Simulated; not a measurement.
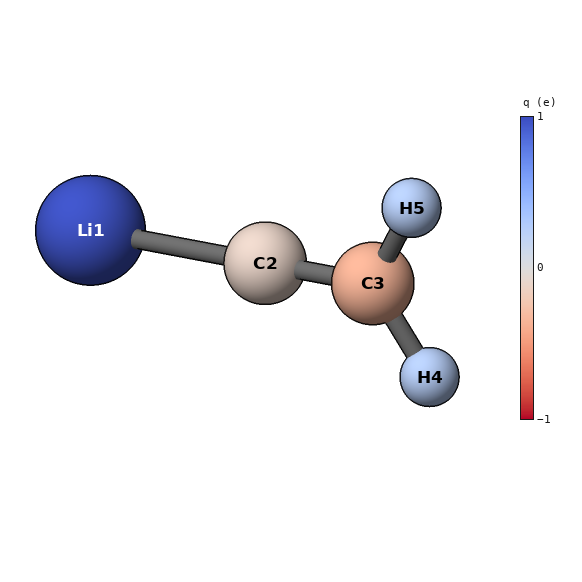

Atoms are coloured by their Mulliken charges. State: charge +1, singlet. The geometry was computed by an optimisation with PBE0-D4/def2-TZVP. No frequency run is at hand to confirm it as a minimum. Level of theory: RKS PBE0-D4/def2-TZVP.

Question: Which atom carries the highest charge (most positive or least negative)?

Answer: Li1 (0.96 e).

Question: And the lowest?

Answer: C3 (−0.35 e).

Give the Mulliken charges atom by atom.

```tsv
atom	value (e)
Li1	0.96
C2	−0.10
C3	−0.35
H4	0.25
H5	0.25
```

Mulliken values depend strongly on the basis set and can even reverse the polarity of a bond.

Time and hardware: the PBE0-D4/def2-TZVP run behind this (5 atoms in its input) took 2.3 s on 2 threads of AMD EPYC 9R45. The host was shared with other jobs. The program was a development build.
